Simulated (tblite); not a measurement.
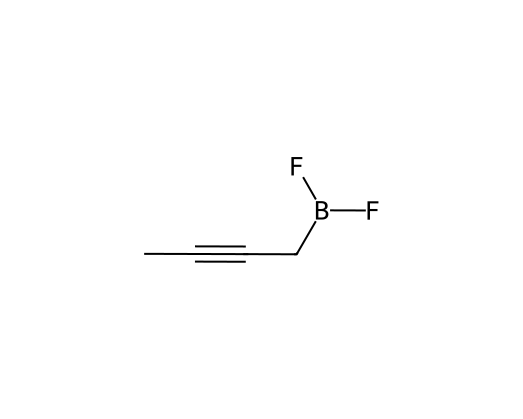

Figure made from data computed with tblite.

Skeletal drawing of a molecule.

Transcribe the drawing into SMILES.

CC#CCB(F)F

Give the formula, hydrogens included.

C4H5BF2.

Cost: the GFN2-xTB harmonic vibrations run behind this (12 atoms in its input) took 0.2 s on one thread of Arm Neoverse V2, with a peak memory of 0.18 GiB. The host was shared with other jobs.
